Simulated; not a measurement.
C$_{2}$HFIn (charge −1)

Input

```
basis:
  gaussian: {orbitals: def2-TZVPD}
crystal:
  periodic: [false, false, false]
  atoms:
    - {symbol: C, position_ang: [0.382715, 1.034531, -1.246705]}
    - {symbol: C, position_ang: [-0.066599, 0.817220, -0.114223]}
    - {symbol: F, position_ang: [-2.014450, -0.584624, 2.122931]}
    - {symbol: In, position_ang: [-0.475227, 0.839967, 2.181695]}
    - {symbol: H, position_ang: [0.751382, 1.201086, -2.243748]}
total_charge: -1
hamiltonian: {xc: {name: PBE0}}
output: {forces: true, orbitals: {seedname: orbitals}}
```

Command:

```sh
dft run input.yaml --threads 1 --pin off --max-ram 2610MiB --events-out events.jsonl --progress --plain --runs-dir runs
```

Geometry: r2SCAN-D4/def2-SVPD; core potentials replace the inner electrons of In.

These are results of isolated molecule in a Gaussian basis; Kohn-Sham density functional theory, functional PBE0, not measurements.

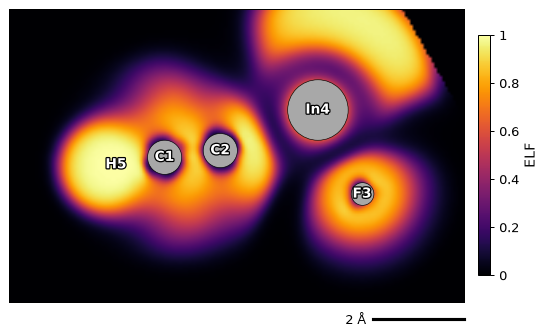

Figure 1. ELF on the molecular plane. Grey discs cover the atomic cores.

Question: Interpret the plot.

Answer: Atoms in the plane: C, F, In and H. C–C (1.24 Å): the ELF peaks at about 0.90 between the atoms; a multiple bond. In–F (2.10 Å): the ELF is about 0.10 at the midpoint. C–In (2.33 Å): the ELF peaks at about 0.95 in the valence shell of C, 0.6 Å from its nucleus, and drops to about 0.15 between the two atoms. C–H (1.08 Å): the ELF climbs to about 1 towards the hydrogen, as it does in any bond to H (a covalent bond by its length). The ELF also peaks beside F3, away from the bonds: lone-pair regions.

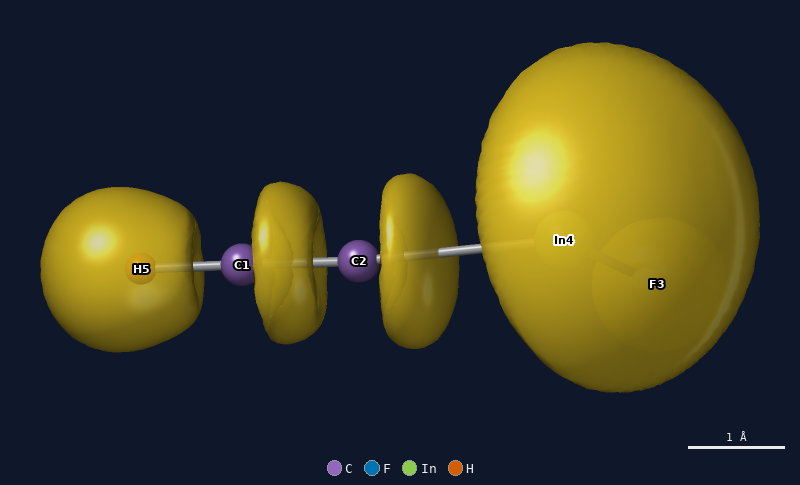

Figure 2. Isosurface of the electron localisation function at 0.8 (yellow), seen from one side. Core shells and regions of very low density are left out.

Question: Where are the electrons localised?

Answer: At this value the surface marks out one region between bonded C–C atoms (shared pairs), one region around a hydrogen nucleus, one lobe of the valence shell of C pointing towards In (polar bonds), one lobe on In, pointing away from the bonds (lone pairs) and one region wrapped around F (its valence shell).

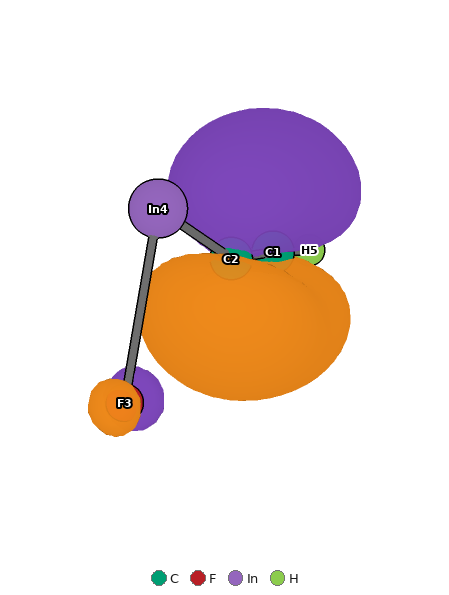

Figure 3. The HOMO−1 at ±0.15 Å⁻³ᐟ² (orange and purple are the two phases), seen at an oblique angle.

Question: What is the character of this orbital?

Answer: It lies mainly on C1 (about 45 %) and C2 (about 45 %); it is symmetric in the molecular plane (an in-plane orbital: σ, lone-pair or in-plane π type). Its energy is −3.10 eV.

The run behind this (5 atoms in its input) took 9.3 s of wall time on one thread of Arm Neoverse V1. The host was shared, so the time is rough. The program was a development build.
